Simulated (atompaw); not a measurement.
**Cf: pseudopotential generation**

Californium (Cf, Z = 98), core [Rn] 5f9, reference valence 6d1 7s2 7p0, valence charge 3. Computed at this level: PAW (atompaw) potential, PBE, scalar-relativistic, made with atompaw 4.2.0.5.

**Input**
```
Cf 98
GGA-PBE scalarrelativistic loggrid 2001 logderivrange -2 5 176
7 7 6 5 0 0
7 1 0
6 2 1
5 3 9
0 0 0
c
c
c
c
c
c
v
c
c
c
c
c
v
c
c
c
v
c
c
2
3.00 1.62 2.65 1.60
y
1.7
n
y
3.1
n
y
2.45
n
custom rrkj gramschmidtortho besselshape
bessel
3.00
2.90
3.00
3.00
3.00
3.00
```

The lines that ask for output files, and the closing END, are left off the end of the input.

Hardware: 1 CPU thread, shared host.

Run as:
```bash
atompaw < Cf.input > Cf.log
```

**Log**
```
 Completed calculations for Cf (AE)

 Exchange-correlation type: GGA, Perdew-Burke-Ernzerhof

 Radial integration grid is logarithmic
 r0 =   7.1089769E-05 h =   6.9667973E-03   n =      2001 rmax =   8.0000000E+01

 Scalar relativistic calculation

 AEatom converged in  32 iterations
   nz     =  98.00
   delta  =       1.495210871942E-14

 All Electron Orbital energies:
  n  l      occupancy      energy
  1  0      2.0000000E+00 -9.9841593E+03
  2  0      2.0000000E+00 -1.9136448E+03
  3  0      2.0000000E+00 -4.9302380E+02
  4  0      2.0000000E+00 -1.3040580E+02
  5  0      2.0000000E+00 -2.9989533E+01
  6  0      2.0000000E+00 -4.4195867E+00
  7  0      2.0000000E+00 -3.4487474E-01
  2  1      6.0000000E+00 -1.5487122E+03
  3  1      6.0000000E+00 -3.9332782E+02
  4  1      6.0000000E+00 -9.7968911E+01
  5  1      6.0000000E+00 -1.9671472E+01
  6  1      6.0000000E+00 -1.9923601E+00
  7  1      0.0000000E+00 -8.1151784E-02
  3  2      1.0000000E+01 -3.1586873E+02
  4  2      1.0000000E+01 -6.8476452E+01
  5  2      1.0000000E+01 -9.6782184E+00
  6  2      1.0000000E+00 -1.3291068E-01
  4  3      1.4000000E+01 -3.8273915E+01
  5  3      9.0000000E+00 -6.1153176E-01

 Total energy
   Total                    :   -65891.14773214692832

 ---
 Completed calculations for Cf (SC)

 Exchange-correlation type: GGA, Perdew-Burke-Ernzerhof

 Radial integration grid is logarithmic
 r0 =   7.1089769E-05 h =   6.9667973E-03   n =      2001 rmax =   8.0000000E+01

 Scalar relativistic calculation

 SCatom converged in   4 iterations
   nz     =  98.00
   delta  =       2.621017841681E-17

 Valence Electron Orbital energies:
  n  l      occupancy      energy
   7  0      2.0000000E+00 -3.4487474E-01
   7  1      0.0000000E+00 -8.1151784E-02
   6  2      1.0000000E+00 -1.3291068E-01

 Total energy
   Total                    :   -65891.14773214638990
   Valence                  :    -1061.12122604224578

 PAW parameters:
       lmax =            2
         rc =    3.0060963207262907
        irc =         1530
   rc_shape =    1.6283124299290543
    rc_vloc =    2.6517951405455444
    rc_core =    1.6057805337128721
   Vloc: truncated form - Vps(r)=A.sin(qr)/r for r<rc
   Projector type: RRKJ pseudization + Gram-Schmidt ortho.
   Bessel compensation charge shape zeroed at   1.6283E+00

 Number of basis functions     6
 No.   n  nodes  l      Energy         Cp coeff         Occ
  1    7    6    0   -0.3448747E+00  0.1000000E+01  0.2000000E+01
  2  999    7    0    0.1700000E+01  0.5344006E-01  0.0000000E+00
  3    7    5    1   -0.8115178E-01  0.1000000E+01  0.0000000E+00
  4  999    6    1    0.3100000E+01  0.1503923E+01  0.0000000E+00
  5    6    3    2   -0.1329107E+00  0.1000000E+01  0.1000000E+01
  6  999    4    2    0.2450000E+01 -0.1503898E+01  0.0000000E+00

 Eigenvalues of overlap operator (in the basis of projectors):
    1        5.84019576E-03
    2        1.34054286E-02
    3        1.55848742E+00
    4        3.32874940E+00
    5        4.50072693E+00
    6        1.68071257E+01

 Orbital leakage outside PAW augmentation regions
   orb  is_core?  %out_of_sphere
   1 0    T           0.00
   2 0    T           0.00
   3 0    T          -0.00
   4 0    T           0.00
   5 0    T           0.00
   6 0    T           0.13
   7 0    F          68.54
   2 1    T           0.00
   3 1    T           0.00
   4 1    T           0.00
   5 1    T           0.00
   6 1    T           2.07
   7 1    F          94.41
   3 2    T           0.00
   4 2    T          -0.00
   5 2    T           0.00
   6 2    F          46.21
   4 3    T           0.00
   5 3    T           0.97

 Summary of PAW energies
   Total valence energy     :  -1061.12122972733960
   Smooth energy            :     84.43093026116594
   One center               :  -1145.55215998850554
   Smooth kinetic           :      1.56805325048386
   Vloc energy              :      1.19743067926467
   Smooth exch-corr         :    -26.92355075321395
   One-center xc            :  -1033.02659601738105
```

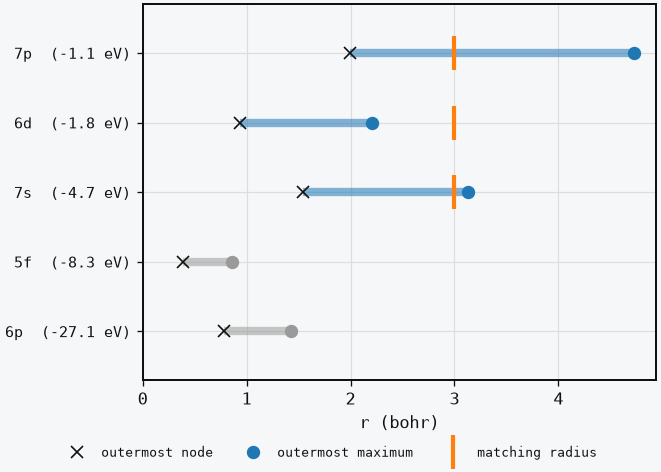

*Outer shells of the all-electron reference atom: each bar runs from the outermost node (or the nucleus) to the outermost maximum of u(r); the tick is the radius chosen for the pseudo-wave. Shells without a tick have no pseudo-wave of their own. Levels, nodes and maxima are from ld1.x, scalar-relativistic.*

- Radii against the shells: 7s: 3.00 bohr, between node and maximum; 6d: 3.00 bohr, outside the maximum; 7p: 3.00 bohr, between node and maximum.

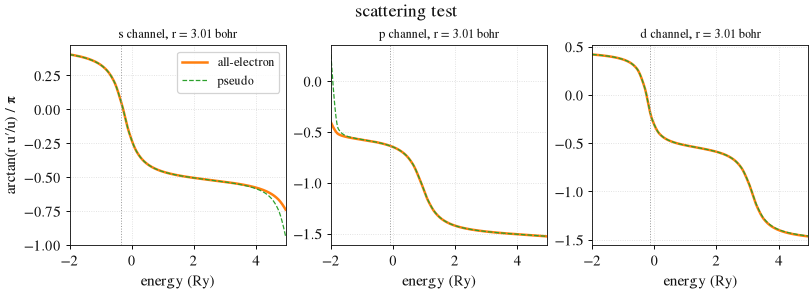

*Unwrapped phase arctan(r u′/u) in units of π against energy, all-electron (solid) and pseudo (dashed); the pseudo phase is matched to the all-electron one at the reference energy. Here u = r R(r). A near-vertical step is a level narrower than the spacing of the points behind the curves. The dotted line marks the reference energy of the channel.*

- Range over which the phases agree within 0.05 rad: s: up to about 4.1 Ry; p: from about -1.6 Ry upwards; d: over the whole range drawn.
- First channel to depart above its reference energy: the s channel: its phase error passes 0.05 rad 4.4 Ry above its reference energy, while p stays within 0.05 rad to the top of the range.
- Ghost states: Going away from the reference energies, the phases part by more than π/2 in: p at about -2.0 Ry (below its reference energy, pseudo phase higher, at the flagged ghost). Such a step is either a state that only one of the two atoms has or an ordinary level shifted in energy. The separate test gives: ghost state below the valence levels: p at -24.8 eV.

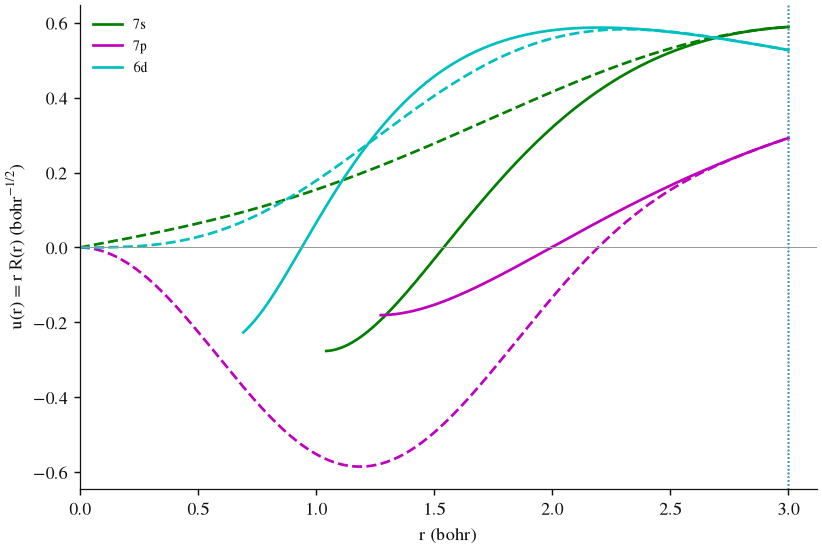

*Pseudo-waves (dashed) against the all-electron radial functions (solid). Dotted lines mark the matching radii. The innermost oscillations of some all-electron curves aren't drawn.*

Pseudo-waves: 7s has no node; 7p has a node at about 2.2 bohr; 6d has no node. The node in 7p is a flaw: the lowest valence state of a channel should be nodeless.

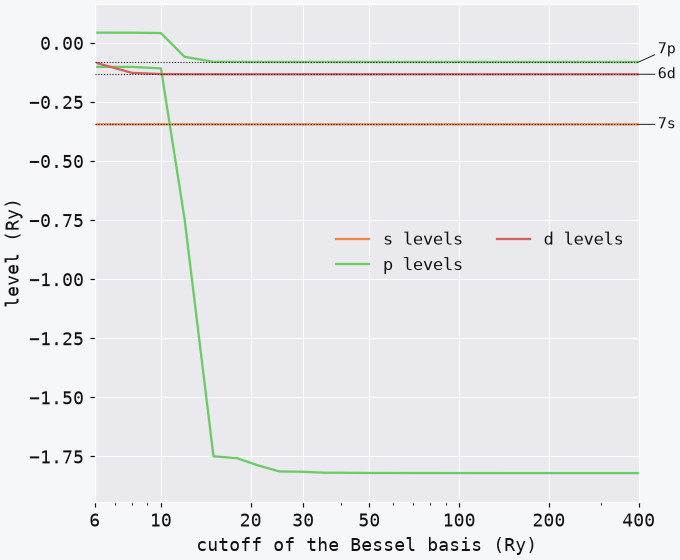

*The pseudo-atom Hamiltonian at the reference potential is diagonalised in spherical Bessel functions (20 bohr box) up to the cutoff. Curves: the lowest levels of each channel that holds a bound state. Dotted lines: the all-electron valence levels.*

- Ghost states: ghost state below the valence levels: p at -24.8 eV. A ghost is a state of the pseudo-atom that lies below a valence level of its channel, or is bound in a channel without one, and matches no all-electron valence level; bound levels above the valence ones can be real empty states. In Ry: p -1.82.
- All-electron valence levels: 7s: -0.34 Ry; 7p: -0.08 Ry; 6d: -0.13 Ry.
- Onset of the ghost: the lowest p curve lies clearly below the lowest valence level of its channel from about 12 Ry on and ends at -1.82 Ry.

**Results in brief**

- outcome: generated, with a ghost state
- cutoffs needed: 8 Ry and 10 Ry (the cutoffs, on a coarse ladder, from which the occupation-weighted sum of valence levels, in a spherical-Bessel basis at the reference potential, stays within 10 and 1 mRy of its value at 400 Ry); ghost states and empty shells don't enter this sum
- ghost test: ghost state below the valence levels: p at -24.8 eV (spherical-Bessel basis up to 400 Ry, 20 bohr box)
- lowest eigenvalue of the overlap operator S in a Bessel basis (separate test): 0.029 (p channel)
- overlap eigenvalues printed by atompaw (projector basis): 0.00584, 0.0134, 1.56, 3.33, 4.5, 16.8
- share of each valence orbital outside the PAW sphere: 7s 69 %, 7p 94 %, 6d 46 %
- range over which the phases arctan(r u′/u) at the test radius agree within 0.05 rad (a looser test near the poles than one of phase shifts): s: up to about 4.1 Ry; p: from about -1.6 Ry upwards; d: over the whole range computed
- valence energy, all-electron and PAW: −1061.1212 and −1061.1212 Ry
- wall time: 14 s

**Remarks**

The potential has a bound ghost state, so it can't be used as it stands. The overlap operator is close to singular, which makes the set fragile in plane-wave runs. The open f shell is frozen into the core, so the potential fits one valence alone and carries no f magnetism.
